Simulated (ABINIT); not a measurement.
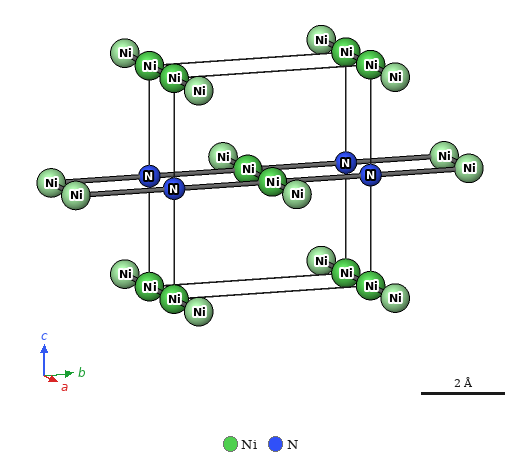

Fig. 1: The input geometry (ball-and-stick view of the cell of the calculation, seen slightly off an axis; neighbours outside the cell are drawn fainter). An atom can appear more than once, as a periodic image.

# Ni2N: hubbard response calculation (part 1 of 4)

System: Ni2N (Pmmm, 3 atoms in the cell).
Method: Kohn-Sham DFT of a periodic cell, LDA, DFT+U, JTH PAW LDA v2.0, spin-polarised (ABINIT 10.8.3).

The structure was built on a prototype by a generator; it need not be a known phase.

### Input file
```
# Datasets
ndtset 3

# Pseudopotentials
pp_dirpath "./"
pseudos "Ni.LDA_PW-JTH.xml, N.LDA_PW-JTH.xml"

# Structure
structure "poscar:POSCAR"
natom 3
chkprim 0
chksymtnons 0
tolsym 1.0e-6

# Plane-wave basis
ecut 41.0
pawecutdg 63.0
pawovlp 30

# k points
kptopt 2
ngkpt 8 2 2
nshiftk 1
shiftk 0.0 0.0 0.0

# Exchange and correlation
ixc 7

# Bands and occupations
nband 26
occopt 3
tsmear 0.05 eV

# Spin
nsppol 2
spinat
     0.0000000000     0.0000000000     1.0000000000
     0.0000000000     0.0000000000    -1.0000000000
     0.0000000000     0.0000000000     0.0000000000
nsym 1

# DFT+U
usepawu 1
lpawu 2 -1
upawu 0.0 0.0 eV
jpawu 0.0 0.0 eV
dmatpuopt 3

# SCF cycle
nstep 120
tolvrs 1.0e-9

# Output
prteig 0
prtebands 0
prtden 0
prtwf 0

# Linear response
irdwfk 1
macro_uj 1
pawujat 1
pawujv1 -0.1 eV
pawujv2 0.05 eV
pawujv3 0.1 eV
```

### File POSCAR
```
Ni2N
1.0
    1.7248879500      0.0000000000      0.0000000000
    0.0000000000      5.0697101400      0.0000000000
    0.0000000000      0.0000000000      5.4451112700
Ni N
2 1
Direct
    0.0000000000      0.5000000000      0.5000000000  Ni
    0.0000000000      0.0000000000      0.0000000000  Ni
    0.0000000000      0.0000000000      0.5000000000  N
```

### File gs.abi
```
# Pseudopotentials
pp_dirpath "./"
pseudos "Ni.LDA_PW-JTH.xml, N.LDA_PW-JTH.xml"

# Structure
structure "poscar:POSCAR"
natom 3
chkprim 0
chksymtnons 0
tolsym 1.0e-6

# Plane-wave basis
ecut 41.0
pawecutdg 63.0
pawovlp 30

# k points
kptopt 2
ngkpt 8 2 2
nshiftk 1
shiftk 0.0 0.0 0.0

# Exchange and correlation
ixc 7

# Bands and occupations
nband 26
occopt 3
tsmear 0.05 eV

# Spin
nsppol 2
spinat
     0.0000000000     0.0000000000     1.0000000000
     0.0000000000     0.0000000000    -1.0000000000
     0.0000000000     0.0000000000     0.0000000000
nsym 1

# DFT+U
usepawu 1
lpawu 2 -1
upawu 0.0 0.0 eV
jpawu 0.0 0.0 eV
dmatpuopt 3

# SCF cycle
nstep 120
tolvrs 1.0e-9

# Output
prteig 0
prtebands 0
prtden 0
```

Run as:
```bash
abinit gs.abi > log 2>&1
ln -s gso_WFK runi_DS1_WFK
ln -s gso_WFK runi_DS2_WFK
ln -s gso_WFK runi_DS3_WFK
abinit run.abi > log 2>&1
lruj runo_DS1_LRUJ.nc runo_DS2_LRUJ.nc runo_DS3_LRUJ.nc > lruj.log 2>&1
```

### Log
```
.Version 10.8.3 of ABINIT
 DATASET    1 : space group P1 (#  1); Bravais aP (primitive triclinic)
================================================================================
 Values of the parameters that define the memory need for DATASET  1.
     intxc =       0    ionmov =       0      iscf =      17    lmnmax =      18
     lnmax =       6     mgfft =      60  mpssoang =       3    mqgrid =    3677
     natom =       3  nloc_mem =       2    nspden =       2   nspinor =       1
    nsppol =       2      nsym =       1    n1xccc =       1    ntypat =       2
    occopt =       3   xclevel =       1
       mpw =        4046          nfft =       72000          nkpt =          20
 PAW method is used; the additional fine FFT grid is defined by:
   mgfftf=        75    nfftf =    129600
================================================================================
================================================================================

 DATASET    2 : space group P1 (#  1); Bravais aP (primitive triclinic)
================================================================================
 Values of the parameters that define the memory need for DATASET  2.
     intxc =       0    ionmov =       0      iscf =      17    lmnmax =      18
     lnmax =       6     mgfft =      60  mpssoang =       3    mqgrid =    3677
     natom =       3  nloc_mem =       2    nspden =       2   nspinor =       1
    nsppol =       2      nsym =       1    n1xccc =       1    ntypat =       2
    occopt =       3   xclevel =       1
       mpw =        4046          nfft =       72000          nkpt =          20
 PAW method is used; the additional fine FFT grid is defined by:
   mgfftf=        75    nfftf =    129600
================================================================================
================================================================================

 DATASET    3 : space group P1 (#  1); Bravais aP (primitive triclinic)
================================================================================
 Values of the parameters that define the memory need for DATASET  3.
     intxc =       0    ionmov =       0      iscf =      17    lmnmax =      18
     lnmax =       6     mgfft =      60  mpssoang =       3    mqgrid =    3677
     natom =       3  nloc_mem =       2    nspden =       2   nspinor =       1
    nsppol =       2      nsym =       1    n1xccc =       1    ntypat =       2
    occopt =       3   xclevel =       1
       mpw =        4046          nfft =       72000          nkpt =          20
 PAW method is used; the additional fine FFT grid is defined by:
   mgfftf=        75    nfftf =    129600
================================================================================
================================================================================

--------------------------------------------------------------------------------
------------- Echo of variables that govern the present computation ------------
--------------------------------------------------------------------------------
 -outvars: echo values of preprocessed input variables --------
            acell      1.0000000000E+00  1.0000000000E+00  1.0000000000E+00 Bohr
              amu      5.86900000E+01  1.40067400E+01
         atvshift1      -0.00367   -0.00367   -0.00367   -0.00367   -0.00367
                        -0.00367   -0.00367   -0.00367   -0.00367   -0.00367
                         0.00000    0.00000    0.00000    0.00000    0.00000
                         0.00000    0.00000    0.00000    0.00000    0.00000
                         0.00000    0.00000    0.00000    0.00000    0.00000
                         0.00000    0.00000    0.00000    0.00000    0.00000
         atvshift2       0.00184    0.00184    0.00184    0.00184    0.00184
                         0.00184    0.00184    0.00184    0.00184    0.00184
                         0.00000    0.00000    0.00000    0.00000    0.00000
                         0.00000    0.00000    0.00000    0.00000    0.00000
                         0.00000    0.00000    0.00000    0.00000    0.00000
                         0.00000    0.00000    0.00000    0.00000    0.00000
         atvshift3       0.00367    0.00367    0.00367    0.00367    0.00367
                         0.00367    0.00367    0.00367    0.00367    0.00367
                         0.00000    0.00000    0.00000    0.00000    0.00000
                         0.00000    0.00000    0.00000    0.00000    0.00000
                         0.00000    0.00000    0.00000    0.00000    0.00000
                         0.00000    0.00000    0.00000    0.00000    0.00000
          chkprim           0
      chksymtnons           0
           diemix      4.50000000E-01
        dmatpuopt           3
             ecut      4.10000000E+01 Hartree
           irdwfk           1
              ixc           7
           jdtset        1    2    3
           kptopt           2
         kptrlatt        8    0    0      0    2    0      0    0    2
          kptrlen      1.91607274E+01
            lpawu           2      -1
         macro_uj        1
            natom           3
            nband          26
        natvshift        5
           ndtset           3
            ngfft          20      60      60
          ngfftdg          24      72      75
             nkpt          20
           nspden           2
           nsppol           2
            nstep         120
             nsym           1
           ntypat           2
           occopt           3
        pawecutdg      6.30000000E+01 Hartree
          pawovlp      3.0000000000E+01
           pawujv1    -3.6749322176E-03 Hartree
           pawujv2     1.8374661088E-03 Hartree
           pawujv3     3.6749322176E-03 Hartree
           prtden           0
        prtebands           0
           prteig           0
            prtwf           0
            rprim      3.2595658234E+00  0.0000000000E+00  0.0000000000E+00
                       0.0000000000E+00  9.5803637023E+00  0.0000000000E+00
                       0.0000000000E+00  0.0000000000E+00  1.0289769025E+01
          spgroup           1
           spinat      0.0000000000E+00  0.0000000000E+00  1.0000000000E+00
                       0.0000000000E+00  0.0000000000E+00 -1.0000000000E+00
                       0.0000000000E+00  0.0000000000E+00  0.0000000000E+00
           tolsym      1.00000000E-06
           tolvrs      1.00000000E-09
           tsmear      1.83746611E-03 Hartree
            typat      1  1  2
          usepawu           1
           useylm           1
           xangst      0.0000000000E+00  2.5348550700E+00  2.7225556350E+00
                       0.0000000000E+00  0.0000000000E+00  0.0000000000E+00
                       0.0000000000E+00  0.0000000000E+00  2.7225556350E+00
            xcart      0.0000000000E+00  4.7901818512E+00  5.1448845127E+00
                       0.0000000000E+00  0.0000000000E+00  0.0000000000E+00
                       0.0000000000E+00  0.0000000000E+00  5.1448845127E+00
             xred      0.0000000000E+00  5.0000000000E-01  5.0000000000E-01
                       0.0000000000E+00  0.0000000000E+00  0.0000000000E+00
                       0.0000000000E+00  0.0000000000E+00  5.0000000000E-01
            znucl       28.00000    7.00000

================================================================================

 chkinp: Checking input parameters for consistency, jdtset=   1.

 chkinp: Checking input parameters for consistency, jdtset=   2.

 chkinp: Checking input parameters for consistency, jdtset=   3.

================================================================================
== DATASET  1 ==================================================================

--- !DatasetInfo
iteration_state: {dtset: 1, }
dimensions: {natom: 3, nkpt: 20, mband: 26, nsppol: 2, nspinor: 1, nspden: 2, mpw: 4046, }
cutoff_energies: {ecut:  41.0, pawecutdg:  63.0, }
electrons: {nelect:   4.10000000E+01, charge:   0.00000000E+00, occopt:   3.00000000E+00, tsmear:   1.83746611E-03, }
meta: {optdriver: 0, ionmov: 0, optcell: 0, iscf: 17, paral_kgb: 0, }
...

 Exchange-correlation functional for the present dataset will be:
  LDA: Perdew-Wang 92 LSD fit to Ceperley-Alder data - ixc=7
  J.P.Perdew and Y.Wang, PRB 45, 13244 (1992)

 Real(R)+Recip(G) space primitive vectors, cartesian coordinates (Bohr,Bohr^-1):
 R(1)=  3.2595658  0.0000000  0.0000000  G(1)=  0.3067893  0.0000000  0.0000000
 R(2)=  0.0000000  9.5803637  0.0000000  G(2)=  0.0000000  0.1043802  0.0000000
 R(3)=  0.0000000  0.0000000 10.2897690  G(3)=  0.0000000  0.0000000  0.0971839
 Unit cell volume ucvol=  3.2132712E+02 bohr^3
 Angles (23,13,12)=  9.00000000E+01  9.00000000E+01  9.00000000E+01 degrees

 Coarse grid specifications (used for wave-functions):

 getcut: wavevector=  0.0000  0.0000  0.0000  ngfft=  20  60  60
         ecut(hartree)=     41.000   => boxcut(ratio)=   2.02297

 Fine grid specifications (used for densities):

 getcut: wavevector=  0.0000  0.0000  0.0000  ngfft=  24  72  75
         ecut(hartree)=     63.000   => boxcut(ratio)=   2.01275

--- Pseudopotential description ------------------------------------------------
- pspini: atom type   1  psp file is ./Ni.LDA_PW-JTH.xml
 Pseudopotential format is: paw10
 basis_size (lnmax)=  6 (lmn_size= 18), orbitals=   0   0   1   1   2   2
 Spheres core radius: rc_sph= 1.81432190
 Shapefunction is SIN type: shapef(r)=[sin(pi*r/rshp)/(pi*r/rshp)]**2
 Radius for shape functions =  1.60094920
 Compensation charge density is not taken into account in XC energy/potential

- pspini: atom type   2  psp file is ./N.LDA_PW-JTH.xml
 Pseudopotential format is: paw10
 basis_size (lnmax)=  4 (lmn_size=  8), orbitals=   0   0   1   1
 Spheres core radius: rc_sph= 1.20497474
 Shapefunction is SIN type: shapef(r)=[sin(pi*r/rshp)/(pi*r/rshp)]**2
 Radius for shape functions =  1.00243812
 Compensation charge density is not taken into account in XC energy/potential

   1.91053070E+03                                ecore*ucvol(ha*bohr**3)
--------------------------------------------------------------------------------

-inwffil : will read wavefunctions from disk file runi_DS1_WFK

 ******************************************
 DFT+U Method used: FLL
 ******************************************

================================================================================

--- !BeginCycle
iteration_state: {dtset: 1, }
solver: {iscf: 17, nstep: 120, nline: 4, wfoptalg: 10, }
tolerances: {tolvrs: 1.00E-09, }
...

     iter   Etot(hartree)      deltaE(h)  residm     nres2   difmagsph maxmagsph
 ETOT  1  -351.66110790241    -3.517E+02 2.438E-07 8.434E-02 1.284E-01 1.284E-01
 ETOT  2  -351.66135374677    -2.458E-04 4.054E-05 5.596E-01 9.472E-03 1.229E-01
 ETOT  3  -351.66103980237     3.139E-04 1.114E-04 4.870E-04 6.409E-03 1.275E-01
 ETOT  4  -351.66105426675    -1.446E-05 4.083E-06 7.767E-04 2.828E-04 1.277E-01
 ETOT  5  -351.66105389038     3.764E-07 1.469E-07 3.882E-04 3.767E-05 1.277E-01
 ETOT  6  -351.66105362383     2.665E-07 2.818E-07 5.280E-05 1.356E-04 1.277E-01
 ETOT  7  -351.66105360196     2.187E-08 1.504E-08 4.243E-05 9.421E-05 1.278E-01
 ETOT  8  -351.66105358732     1.464E-08 4.676E-08 9.236E-06 1.019E-04 1.279E-01
 ETOT  9  -351.66105358619     1.126E-09 2.854E-08 2.575E-06 8.390E-05 1.280E-01
 ETOT 10  -351.66105359812    -1.193E-08 2.090E-08 8.693E-06 1.925E-04 1.282E-01
 ETOT 11  -351.66105359533     2.794E-09 1.718E-08 2.765E-06 2.232E-05 1.282E-01
 ETOT 12  -351.66105359719    -1.856E-09 1.345E-08 1.798E-07 1.459E-04 1.284E-01
 ETOT 13  -351.66105359736    -1.699E-10 1.142E-08 5.360E-08 2.212E-06 1.284E-01
 ETOT 14  -351.66105359788    -5.220E-10 9.448E-09 3.679E-08 3.900E-05 1.284E-01
 ETOT 15  -351.66105359802    -1.399E-10 7.155E-09 1.276E-08 1.947E-06 1.284E-01
 ETOT 16  -351.66105359810    -7.799E-11 6.701E-09 3.061E-09 9.624E-06 1.284E-01
 ETOT 17  -351.66105359813    -2.939E-11 4.570E-09 1.355E-09 1.848E-06 1.284E-01
 ETOT 18  -351.66105359814    -1.751E-11 4.732E-09 3.567E-10 3.156E-06 1.284E-01

 At SCF step   18       nres2   =  3.57E-10 < tolvrs=  1.00E-09 =>converged.

 Cartesian components of stress tensor (hartree/bohr^3)
  sigma(1 1)= -3.68795068E-03  sigma(3 2)=  0.00000000E+00
  sigma(2 2)=  7.16055452E-04  sigma(3 1)= -2.80288280E-14
  sigma(3 3)=  5.59061648E-04  sigma(2 1)=  2.28838591E-12

--- !ResultsGS
iteration_state: {dtset: 1, }
comment   : Summary of ground state results
lattice_vectors:
- [  3.2595658,   0.0000000,   0.0000000, ]
- [  0.0000000,   9.5803637,   0.0000000, ]
- [  0.0000000,   0.0000000,  10.2897690, ]
lattice_lengths: [   3.25957,    9.58036,   10.28977, ]
lattice_angles: [ 90.000,  90.000,  90.000, ] # degrees, (23, 13, 12)
lattice_volume:   3.2132712E+02
convergence: {deltae: -1.751E-11, res2:  3.567E-10, residm:  4.732E-09, diffor: null, }
etotal    :  -3.51661054E+02
entropy   :   0.00000000E+00
fermie    :   1.52786891E-01
cartesian_stress_tensor: # hartree/bohr^3
- [ -3.68795068E-03,   2.28838591E-12,  -2.80288280E-14, ]
- [  2.28838591E-12,   7.16055452E-04,   0.00000000E+00, ]
- [ -2.80288280E-14,   0.00000000E+00,   5.59061648E-04, ]
pressure_GPa:   2.3663E+01
xred      :
- [  0.0000E+00,   5.0000E-01,   5.0000E-01, Ni]
- [  0.0000E+00,   0.0000E+00,   0.0000E+00, Ni]
- [  0.0000E+00,   0.0000E+00,   5.0000E-01,  N]
cartesian_forces: # hartree/bohr
- [  1.22913451E-08,  -3.73576942E-10,  -3.21332334E-10, ]
- [  8.73046595E-09,   1.47035943E-10,   7.07169514E-11, ]
- [ -2.10218110E-08,   2.26541000E-10,   2.50615382E-10, ]
force_length_stats: {min:   8.73199039E-09, max:   2.10245254E-08, mean:   1.40192448E-08, }
...

 Integrated electronic and magnetization densities in atomic spheres:
 ------------------------------------------------------------------------------------------------------------
 Radius=ratsph(iatom), smearing ratsm=  0.0000. Diff(up-dn)=approximate z local magnetic moment.
    Atom    Radius    up_density   dn_density  Total(up+dn)  Diff(up-dn)
    1 Ni   1.81432     8.073782     8.090335     16.164117    -0.016553
    2 Ni   1.81432     8.077639     8.082680     16.160320    -0.005041
    3  N   1.20497     1.238567     1.110138      2.348705     0.128429
 ------------------------------------------------------------------------------------------------------------
  Sum:                17.389988    17.283154     34.673142     0.106834
 Total magnetization (from the atomic spheres):                0.106834
 Total magnetization (exact up - dn):                          0.212231

 ---------- DFT+U DATA ---------------------------------------------------

 ====== For Atom     1, occupations for correlated orbitals. lpawu =   2

 Atom   1. Occ. for lpawu and for spin  1 =   3.86243
 Atom   1. Occ. for lpawu and for spin  2 =   3.87737
 => On atom   1,  local Mag. for lpawu is        0.014946

 == Occupation matrix for correlated orbitals:

 Occupation matrix for spin  1
     0.74489    0.00000    0.00000    0.00000    0.00000
     0.00000    0.85994    0.00000    0.00000    0.00000
     0.00000    0.00000    0.81576    0.00000    0.02141
     0.00000    0.00000    0.00000    0.71323    0.00000
     0.00000    0.00000    0.02141    0.00000    0.72862
```

The ABINIT run behind this (3 atoms in its input) took 14 min of wall time on one thread of Arm Neoverse V1. The host was shared, so the time is rough.
